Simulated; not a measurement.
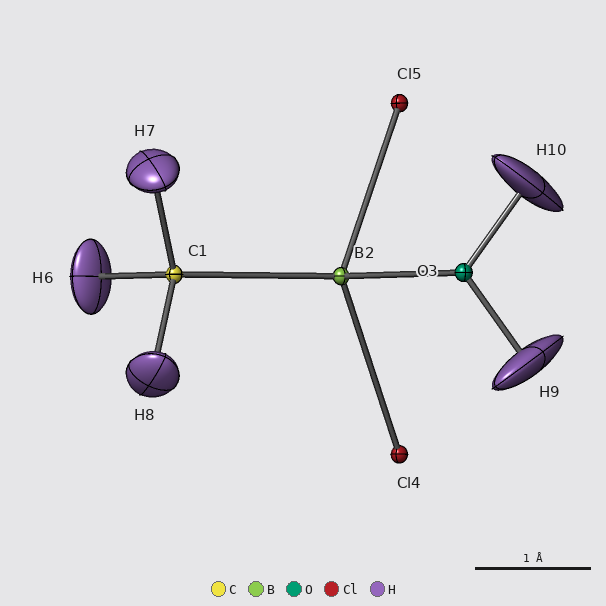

Displacement ellipsoids at the 50 % level, from the internal vibrations of the free molecule (harmonic, no overall translation or rotation; no half-axis is drawn under 0.075 Å). Vibrations computed with RKS PBE0-D4/def2-TZVP. Temperature: 100 K.

Which atom has the largest mean-square displacement?

H9, H10, with U_eq = 0.0401 Å².

Does H10 move more along its bond or across it?

Across it: the root-mean-square amplitude is 0.081 Å along the bond and up to 0.299 Å across, since bending and torsion are softer than stretching.

Give the displacement parameters, one line for each set of equivalent atoms.

```tsv
atom	U_eq (Å²)	rms amplitudes (Å)
C1	0.0022	0.042, 0.047, 0.051
B2	0.0022	0.043, 0.045, 0.051
O3	0.0023	0.041, 0.050, 0.051
Cl4, Cl5	0.00071	0.021, 0.025, 0.032
H6	0.0243	0.081, 0.148, 0.211
H7, H8	0.0226	0.085, 0.146, 0.198
H9, H10	0.0401	0.078, 0.158, 0.299
```

A run of the PBE0-D4/def2-TZVP vibrational analysis behind this (10 atoms in its input) took 65 s of wall time on one NVIDIA H100 GPU, with 2 threads of AMD EPYC 7R13. The host and GPU were shared, so the time is rough. The program was a development build.
